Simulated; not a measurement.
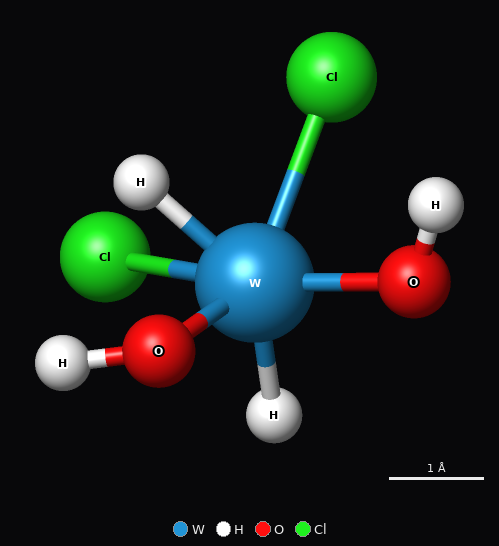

The starting structure (ball-and-stick view, seen at a tilt). Sticks mark near contacts. Bond lengths as drawn: Cl–W 2.40 to 2.56 Å, H–O 0.94 to 1.04 Å, H–W 1.62 to 1.78 Å and O–W 1.83 to 1.94 Å.

**Run report: WH4Cl2O2, molecular dynamics (part 1 of 4)**

WH4Cl2O2, computed with RKS PBE0-D4/def2-SVP.

It belongs to a series of runs on one base structure; here: dynamics from the last frame of an earlier run.

### Input file
```yaml
crystal:
  periodic: [false, false, false]
  atoms:
    - { symbol: W, position_ang: [0.117439, -0.008393, -0.064028] }
    - { symbol: H, position_ang: [-0.753099, 0.127989, 1.299174] }
    - { symbol: O, position_ang: [2.017975, 0.312163, -0.288961] }
    - { symbol: H, position_ang: [2.430795, 0.801562, 0.404432] }
    - { symbol: Cl, position_ang: [0.327714, 2.228895, 0.786824] }
    - { symbol: Cl, position_ang: [-2.385549, 0.461003, -0.278944] }
    - { symbol: O, position_ang: [0.212794, -1.693191, 0.640208] }
    - { symbol: H, position_ang: [-0.663077, -2.181417, 0.922226] }
    - { symbol: H, position_ang: [-0.363666, -0.383909, -1.741044] }
basis:
  gaussian: { orbitals: def2-SVP }
hamiltonian:
  xc: pbe0
  dispersion: d4
md:
  timestep: 0.5
  n_steps: 150
  ensemble: nve_milne
  temperature: 1000.0
  initial_velocities: maxwell_boltzmann
  seed: 333511
  masses: [{ species: H, mass: 3.016 }]
```

Run on 2 threads of Arm Neoverse V2, 24 GiB of memory available, shared host.

Launch command:
```bash
dft run input.yaml --threads 2 --pin off --max-ram 3072MiB --backend cpu --events-out ev --progress --plain --runs-dir out
```

### Log
```
Engine: dft, aarch64-unknown-linux-gnu
Functional definition: PBE0
  parameter a = 0.25
  parameter kappa = 0.804
  parameter beta = 0.06672455060314922
  exchange = (1 - a)*pbe_x(kappa = kappa, mu = beta*pi^2/3) + a*exact_x
  correlation = pbe_c(beta = beta)
1195 factors; integrals over basis functions are off by at most 2.1e-4 eV
mean field evaluation 1: about -30998.8488 eV, gradient 7.0e1 eV
mean field evaluation 2: about -30887.7736 eV, gradient 2.4e2 eV
mean field evaluation 4: about -31007.5460 eV, gradient 1.9e1 eV
mean field evaluation 8: about -31008.3239 eV, gradient 6.8e-1 eV
mean field evaluation 16: about -31008.3251 eV, gradient 1.3e-4 eV
mean field -31008.32511983 eV, -1139.5349299561 hartree, gradient 7.7e-6 eV, S^2 0.000000; 0 other end points of the search recorded, 0 dependent functions left out
the calculation of the forces begins
reference -31008.32517020 eV, -1139.5349318071 hartree; 34, 34 occupied and 82, 82 virtual orbitals, 1195 factors
md step     0: t =     0.00 fs  T =  1000.0 K  F+E_penalty+E_count = -31008.55379418 eV  E_kin = 0.904820 eV  conserved = -31007.64897418 eV  (34 SCF iters)
these checks for a lower state are left out or cut short: starts, cluster_reference, orbital_swaps, neighbouring_geometries, increment
1195 factors; integrals over basis functions are off by at most 2.0e-4 eV
mean field -31008.38465393 eV, -1139.5371177938 hartree, gradient 1.4e-5 eV, S^2 0.000000; 0 other end points of the search recorded, 0 dependent functions left out
the calculation of the forces begins
reference -31008.38470429 eV, -1139.5371196444 hartree; 34, 34 occupied and 82, 82 virtual orbitals, 1195 factors
md step     1: t =     0.50 fs  T =  1065.4 K  F+E_penalty+E_count = -31008.61333777 eV  E_kin = 0.964025 eV  conserved = -31007.64931269 eV  (38 SCF iters, 9 dispersion substeps)
[... from here on the SCF iterations and repeated set-up lines of each step are left out, up to the last step ...]
md step     2: t =     1.00 fs  T =  1130.5 K  F+E_penalty+E_count = -31008.67195745 eV  E_kin = 1.022880 eV  conserved = -31007.64907771 eV  (38 SCF iters, 9 dispersion substeps)
md step     3: t =     1.50 fs  T =  1187.5 K  F+E_penalty+E_count = -31008.72352654 eV  E_kin = 1.074466 eV  conserved = -31007.64906084 eV  (38 SCF iters, 9 dispersion substeps)
md step     4: t =     2.00 fs  T =  1229.6 K  F+E_penalty+E_count = -31008.76165566 eV  E_kin = 1.112569 eV  conserved = -31007.64908653 eV  (38 SCF iters, 9 dispersion substeps)
md step     5: t =     2.50 fs  T =  1251.5 K  F+E_penalty+E_count = -31008.78143039 eV  E_kin = 1.132350 eV  conserved = -31007.64908057 eV  (38 SCF iters, 9 dispersion substeps)
md step     6: t =     3.00 fs  T =  1251.2 K  F+E_penalty+E_count = -31008.78121332 eV  E_kin = 1.132146 eV  conserved = -31007.64906754 eV  (38 SCF iters, 9 dispersion substeps)
md step     7: t =     3.50 fs  T =  1232.3 K  F+E_penalty+E_count = -31008.76409076 eV  E_kin = 1.114994 eV  conserved = -31007.64909660 eV  (38 SCF iters, 9 dispersion substeps)
md step     8: t =     4.00 fs  T =  1203.5 K  F+E_penalty+E_count = -31008.73801498 eV  E_kin = 1.088919 eV  conserved = -31007.64909558 eV  (38 SCF iters, 9 dispersion substeps)
md step     9: t =     4.50 fs  T =  1176.9 K  F+E_penalty+E_count = -31008.71395363 eV  E_kin = 1.064861 eV  conserved = -31007.64909306 eV  (38 SCF iters, 9 dispersion substeps)
md step    10: t =     5.00 fs  T =  1163.9 K  F+E_penalty+E_count = -31008.70218539 eV  E_kin = 1.053078 eV  conserved = -31007.64910726 eV  (37 SCF iters, 9 dispersion substeps)
md step    11: t =     5.50 fs  T =  1170.5 K  F+E_penalty+E_count = -31008.70816692 eV  E_kin = 1.059062 eV  conserved = -31007.64910507 eV  (37 SCF iters, 9 dispersion substeps)
md step    12: t =     6.00 fs  T =  1194.9 K  F+E_penalty+E_count = -31008.73027266 eV  E_kin = 1.081166 eV  conserved = -31007.64910670 eV  (37 SCF iters, 9 dispersion substeps)
md step    13: t =     6.50 fs  T =  1228.5 K  F+E_penalty+E_count = -31008.76067788 eV  E_kin = 1.111588 eV  conserved = -31007.64909009 eV  (37 SCF iters, 9 dispersion substeps)
md step    14: t =     7.00 fs  T =  1259.6 K  F+E_penalty+E_count = -31008.78875791 eV  E_kin = 1.139675 eV  conserved = -31007.64908276 eV  (37 SCF iters, 9 dispersion substeps)
md step    15: t =     7.50 fs  T =  1277.6 K  F+E_penalty+E_count = -31008.80506409 eV  E_kin = 1.155977 eV  conserved = -31007.64908740 eV  (37 SCF iters, 9 dispersion substeps)
md step    16: t =     8.00 fs  T =  1276.3 K  F+E_penalty+E_count = -31008.80391845 eV  E_kin = 1.154856 eV  conserved = -31007.64906254 eV  (37 SCF iters, 9 dispersion substeps)
md step    17: t =     8.50 fs  T =  1254.4 K  F+E_penalty+E_count = -31008.78403706 eV  E_kin = 1.134969 eV  conserved = -31007.64906799 eV  (37 SCF iters, 9 dispersion substeps)
md step    18: t =     9.00 fs  T =  1214.2 K  F+E_penalty+E_count = -31008.74769963 eV  E_kin = 1.098618 eV  conserved = -31007.64908146 eV  (34 SCF iters, 9 dispersion substeps)
md step    19: t =     9.50 fs  T =  1160.7 K  F+E_penalty+E_count = -31008.69929863 eV  E_kin = 1.050235 eV  conserved = -31007.64906404 eV  (38 SCF iters, 9 dispersion substeps)
md step    20: t =    10.00 fs  T =  1099.6 K  F+E_penalty+E_count = -31008.64400374 eV  E_kin = 0.994933 eV  conserved = -31007.64907078 eV  (38 SCF iters, 9 dispersion substeps)
md step    21: t =    10.50 fs  T =  1036.4 K  F+E_penalty+E_count = -31008.58682364 eV  E_kin = 0.937747 eV  conserved = -31007.64907651 eV  (38 SCF iters, 9 dispersion substeps)
md step    22: t =    11.00 fs  T =   975.9 K  F+E_penalty+E_count = -31008.53211478 eV  E_kin = 0.883046 eV  conserved = -31007.64906906 eV  (38 SCF iters, 9 dispersion substeps)
md step    23: t =    11.50 fs  T =   922.2 K  F+E_penalty+E_count = -31008.48348125 eV  E_kin = 0.834409 eV  conserved = -31007.64907180 eV  (38 SCF iters, 9 dispersion substeps)
md step    24: t =    12.00 fs  T =   878.4 K  F+E_penalty+E_count = -31008.44383590 eV  E_kin = 0.794769 eV  conserved = -31007.64906718 eV  (38 SCF iters, 9 dispersion substeps)
md step    25: t =    12.50 fs  T =   847.1 K  F+E_penalty+E_count = -31008.41552238 eV  E_kin = 0.766447 eV  conserved = -31007.64907584 eV  (38 SCF iters, 9 dispersion substeps)
md step    26: t =    13.00 fs  T =   830.3 K  F+E_penalty+E_count = -31008.40038479 eV  E_kin = 0.751310 eV  conserved = -31007.64907433 eV  (38 SCF iters, 9 dispersion substeps)
md step    27: t =    13.50 fs  T =   829.5 K  F+E_penalty+E_count = -31008.39960152 eV  E_kin = 0.750541 eV  conserved = -31007.64906054 eV  (37 SCF iters, 9 dispersion substeps)
md step    28: t =    14.00 fs  T =   844.6 K  F+E_penalty+E_count = -31008.41332435 eV  E_kin = 0.764238 eV  conserved = -31007.64908628 eV  (37 SCF iters, 9 dispersion substeps)
md step    29: t =    14.50 fs  T =   874.4 K  F+E_penalty+E_count = -31008.44021238 eV  E_kin = 0.791133 eV  conserved = -31007.64907951 eV  (37 SCF iters, 9 dispersion substeps)
md step    30: t =    15.00 fs  T =   915.0 K  F+E_penalty+E_count = -31008.47697801 eV  E_kin = 0.827921 eV  conserved = -31007.64905723 eV  (37 SCF iters, 9 dispersion substeps)
md step    31: t =    15.50 fs  T =   960.6 K  F+E_penalty+E_count = -31008.51828725 eV  E_kin = 0.869192 eV  conserved = -31007.64909522 eV  (37 SCF iters, 9 dispersion substeps)
md step    32: t =    16.00 fs  T =  1003.7 K  F+E_penalty+E_count = -31008.55725870 eV  E_kin = 0.908176 eV  conserved = -31007.64908240 eV  (37 SCF iters, 9 dispersion substeps)
md step    33: t =    16.50 fs  T =  1036.2 K  F+E_penalty+E_count = -31008.58664420 eV  E_kin = 0.937589 eV  conserved = -31007.64905514 eV  (37 SCF iters, 9 dispersion substeps)
md step    34: t =    17.00 fs  T =  1051.7 K  F+E_penalty+E_count = -31008.60067121 eV  E_kin = 0.951571 eV  conserved = -31007.64909988 eV  (37 SCF iters, 9 dispersion substeps)
md step    35: t =    17.50 fs  T =  1047.8 K  F+E_penalty+E_count = -31008.59711701 eV  E_kin = 0.948030 eV  conserved = -31007.64908746 eV  (36 SCF iters, 9 dispersion substeps)
md step    36: t =    18.00 fs  T =  1027.6 K  F+E_penalty+E_count = -31008.57888159 eV  E_kin = 0.929814 eV  conserved = -31007.64906735 eV  (37 SCF iters, 9 dispersion substeps)
md step    37: t =    18.50 fs  T =  1000.2 K  F+E_penalty+E_count = -31008.55411975 eV  E_kin = 0.905009 eV  conserved = -31007.64911108 eV  (34 SCF iters, 9 dispersion substeps)
md step    38: t =    19.00 fs  T =   978.2 K  F+E_penalty+E_count = -31008.53415631 eV  E_kin = 0.885052 eV  conserved = -31007.64910420 eV  (37 SCF iters, 9 dispersion substeps)
md step    39: t =    19.50 fs  T =   973.0 K  F+E_penalty+E_count = -31008.52952618 eV  E_kin = 0.880433 eV  conserved = -31007.64909291 eV  (37 SCF iters, 9 dispersion substeps)
md step    40: t =    20.00 fs  T =   990.9 K  F+E_penalty+E_count = -31008.54573830 eV  E_kin = 0.896625 eV  conserved = -31007.64911333 eV  (37 SCF iters, 9 dispersion substeps)
md step    41: t =    20.50 fs  T =  1029.9 K  F+E_penalty+E_count = -31008.58099876 eV  E_kin = 0.931894 eV  conserved = -31007.64910432 eV  (37 SCF iters, 9 dispersion substeps)
md step    42: t =    21.00 fs  T =  1081.1 K  F+E_penalty+E_count = -31008.62727794 eV  E_kin = 0.978185 eV  conserved = -31007.64909254 eV  (36 SCF iters, 9 dispersion substeps)
md step    43: t =    21.50 fs  T =  1132.6 K  F+E_penalty+E_count = -31008.67385423 eV  E_kin = 1.024771 eV  conserved = -31007.64908280 eV  (37 SCF iters, 9 dispersion substeps)
md step    44: t =    22.00 fs  T =  1173.9 K  F+E_penalty+E_count = -31008.71122024 eV  E_kin = 1.062145 eV  conserved = -31007.64907564 eV  (37 SCF iters, 9 dispersion substeps)
md step    45: t =    22.50 fs  T =  1198.6 K  F+E_penalty+E_count = -31008.73359058 eV  E_kin = 1.084516 eV  conserved = -31007.64907428 eV  (37 SCF iters, 9 dispersion substeps)
md step    46: t =    23.00 fs  T =  1205.0 K  F+E_penalty+E_count = -31008.73940675 eV  E_kin = 1.090340 eV  conserved = -31007.64906646 eV  (37 SCF iters, 9 dispersion substeps)
md step    47: t =    23.50 fs  T =  1195.1 K  F+E_penalty+E_count = -31008.73045153 eV  E_kin = 1.081381 eV  conserved = -31007.64907065 eV  (37 SCF iters, 9 dispersion substeps)
md step    48: t =    24.00 fs  T =  1173.0 K  F+E_penalty+E_count = -31008.71045814 eV  E_kin = 1.061385 eV  conserved = -31007.64907325 eV  (37 SCF iters, 9 dispersion substeps)
md step    49: t =    24.50 fs  T =  1143.6 K  F+E_penalty+E_count = -31008.68385693 eV  E_kin = 1.034787 eV  conserved = -31007.64907033 eV  (37 SCF iters, 9 dispersion substeps)
md step    50: t =    25.00 fs  T =  1111.7 K  F+E_penalty+E_count = -31008.65498006 eV  E_kin = 1.005908 eV  conserved = -31007.64907168 eV  (37 SCF iters, 9 dispersion substeps)
md step    51: t =    25.50 fs  T =  1081.6 K  F+E_penalty+E_count = -31008.62767954 eV  E_kin = 0.978611 eV  conserved = -31007.64906811 eV  (37 SCF iters, 9 dispersion substeps)
md step    52: t =    26.00 fs  T =  1056.8 K  F+E_penalty+E_count = -31008.60525076 eV  E_kin = 0.956176 eV  conserved = -31007.64907479 eV  (37 SCF iters, 9 dispersion substeps)
md step    53: t =    26.50 fs  T =  1040.5 K  F+E_penalty+E_count = -31008.59050312 eV  E_kin = 0.941432 eV  conserved = -31007.64907155 eV  (37 SCF iters, 9 dispersion substeps)
md step    54: t =    27.00 fs  T =  1035.2 K  F+E_penalty+E_count = -31008.58575000 eV  E_kin = 0.936688 eV  conserved = -31007.64906206 eV  (37 SCF iters, 9 dispersion substeps)
md step    55: t =    27.50 fs  T =  1042.8 K  F+E_penalty+E_count = -31008.59265767 eV  E_kin = 0.943575 eV  conserved = -31007.64908253 eV  (37 SCF iters, 9 dispersion substeps)
md step    56: t =    28.00 fs  T =  1064.1 K  F+E_penalty+E_count = -31008.61192540 eV  E_kin = 0.962851 eV  conserved = -31007.64907437 eV  (34 SCF iters, 9 dispersion substeps)
md step    57: t =    28.50 fs  T =  1098.3 K  F+E_penalty+E_count = -31008.64280561 eV  E_kin = 0.993746 eV  conserved = -31007.64905917 eV  (37 SCF iters, 9 dispersion substeps)
md step    58: t =    29.00 fs  T =  1142.3 K  F+E_penalty+E_count = -31008.68268474 eV  E_kin = 1.033593 eV  conserved = -31007.64909183 eV  (37 SCF iters, 9 dispersion substeps)
md step    59: t =    29.50 fs  T =  1191.2 K  F+E_penalty+E_count = -31008.72692593 eV  E_kin = 1.077849 eV  conserved = -31007.64907733 eV  (37 SCF iters, 9 dispersion substeps)
md step    60: t =    30.00 fs  T =  1237.9 K  F+E_penalty+E_count = -31008.76911047 eV  E_kin = 1.120054 eV  conserved = -31007.64905657 eV  (37 SCF iters, 9 dispersion substeps)
md step    61: t =    30.50 fs  T =  1274.0 K  F+E_penalty+E_count = -31008.80184210 eV  E_kin = 1.152745 eV  conserved = -31007.64909715 eV  (37 SCF iters, 9 dispersion substeps)
md step    62: t =    31.00 fs  T =  1292.0 K  F+E_penalty+E_count = -31008.81810005 eV  E_kin = 1.169021 eV  conserved = -31007.64907876 eV  (37 SCF iters, 9 dispersion substeps)
md step    63: t =    31.50 fs  T =  1286.4 K  F+E_penalty+E_count = -31008.81298853 eV  E_kin = 1.163931 eV  conserved = -31007.64905799 eV  (37 SCF iters, 9 dispersion substeps)
md step    64: t =    32.00 fs  T =  1256.0 K  F+E_penalty+E_count = -31008.78558611 eV  E_kin = 1.136482 eV  conserved = -31007.64910377 eV  (37 SCF iters, 9 dispersion substeps)
md step    65: t =    32.50 fs  T =  1205.9 K  F+E_penalty+E_count = -31008.74023758 eV  E_kin = 1.091146 eV  conserved = -31007.64909167 eV  (37 SCF iters, 9 dispersion substeps)
md step    66: t =    33.00 fs  T =  1146.5 K  F+E_penalty+E_count = -31008.68644533 eV  E_kin = 1.037365 eV  conserved = -31007.64908001 eV  (37 SCF iters, 9 dispersion substeps)
md step    67: t =    33.50 fs  T =  1091.4 K  F+E_penalty+E_count = -31008.63667878 eV  E_kin = 0.987558 eV  conserved = -31007.64912035 eV  (37 SCF iters, 9 dispersion substeps)
md step    68: t =    34.00 fs  T =  1053.5 K  F+E_penalty+E_count = -31008.60231548 eV  E_kin = 0.953204 eV  conserved = -31007.64911153 eV  (37 SCF iters, 9 dispersion substeps)
md step    69: t =    34.50 fs  T =  1039.2 K  F+E_penalty+E_count = -31008.58937816 eV  E_kin = 0.940279 eV  conserved = -31007.64909901 eV  (37 SCF iters, 9 dispersion substeps)
md step    70: t =    35.00 fs  T =  1046.8 K  F+E_penalty+E_count = -31008.59628108 eV  E_kin = 0.947168 eV  conserved = -31007.64911331 eV  (38 SCF iters, 9 dispersion substeps)
md step    71: t =    35.50 fs  T =  1067.4 K  F+E_penalty+E_count = -31008.61487342 eV  E_kin = 0.965775 eV  conserved = -31007.64909808 eV  (38 SCF iters, 9 dispersion substeps)
md step    72: t =    36.00 fs  T =  1088.6 K  F+E_penalty+E_count = -31008.63410888 eV  E_kin = 0.985029 eV  conserved = -31007.64907940 eV  (37 SCF iters, 9 dispersion substeps)
md step    73: t =    36.50 fs  T =  1099.7 K  F+E_penalty+E_count = -31008.64411858 eV  E_kin = 0.995041 eV  conserved = -31007.64907789 eV  (38 SCF iters, 9 dispersion substeps)
md step    74: t =    37.00 fs  T =  1093.9 K  F+E_penalty+E_count = -31008.63883874 eV  E_kin = 0.989766 eV  conserved = -31007.64907302 eV  (38 SCF iters, 9 dispersion substeps)
md step    75: t =    37.50 fs  T =  1069.4 K  F+E_penalty+E_count = -31008.61664676 eV  E_kin = 0.967580 eV  conserved = -31007.64906699 eV  (36 SCF iters, 9 dispersion substeps)
md step    76: t =    38.00 fs  T =  1028.3 K  F+E_penalty+E_count = -31008.57951431 eV  E_kin = 0.930442 eV  conserved = -31007.64907218 eV  (38 SCF iters, 9 dispersion substeps)
md step    77: t =    38.50 fs  T =   975.4 K  F+E_penalty+E_count = -31008.53160914 eV  E_kin = 0.882535 eV  conserved = -31007.64907373 eV  (38 SCF iters, 9 dispersion substeps)
md step    78: t =    39.00 fs  T =   916.1 K  F+E_penalty+E_count = -31008.47800949 eV  E_kin = 0.828941 eV  conserved = -31007.64906819 eV  (38 SCF iters, 9 dispersion substeps)
md step    79: t =    39.50 fs  T =   856.3 K  F+E_penalty+E_count = -31008.42382807 eV  E_kin = 0.774752 eV  conserved = -31007.64907563 eV  (37 SCF iters, 9 dispersion substeps)
md step    80: t =    40.00 fs  T =   800.9 K  F+E_penalty+E_count = -31008.37376720 eV  E_kin = 0.724693 eV  conserved = -31007.64907376 eV  (37 SCF iters, 9 dispersion substeps)
md step    81: t =    40.50 fs  T =   754.7 K  F+E_penalty+E_count = -31008.33194371 eV  E_kin = 0.682878 eV  conserved = -31007.64906578 eV  (37 SCF iters, 9 dispersion substeps)
md step    82: t =    41.00 fs  T =   721.4 K  F+E_penalty+E_count = -31008.30182619 eV  E_kin = 0.652747 eV  conserved = -31007.64907947 eV  (37 SCF iters, 9 dispersion substeps)
md step    83: t =    41.50 fs  T =   704.1 K  F+E_penalty+E_count = -31008.28613566 eV  E_kin = 0.637061 eV  conserved = -31007.64907421 eV  (38 SCF iters, 9 dispersion substeps)
md step    84: t =    42.00 fs  T =   704.6 K  F+E_penalty+E_count = -31008.28657866 eV  E_kin = 0.637514 eV  conserved = -31007.64906427 eV  (38 SCF iters, 9 dispersion substeps)
md step    85: t =    42.50 fs  T =   723.2 K  F+E_penalty+E_count = -31008.30345105 eV  E_kin = 0.654365 eV  conserved = -31007.64908593 eV  (37 SCF iters, 9 dispersion substeps)
md step    86: t =    43.00 fs  T =   758.3 K  F+E_penalty+E_count = -31008.33519970 eV  E_kin = 0.686123 eV  conserved = -31007.64907644 eV  (38 SCF iters, 9 dispersion substeps)
```

The PBE0-D4/def2-SVP dynamics run behind this (9 atoms in its input) took 11 min on 2 threads of Arm Neoverse V2. The machine was shared, and the program was a development build.
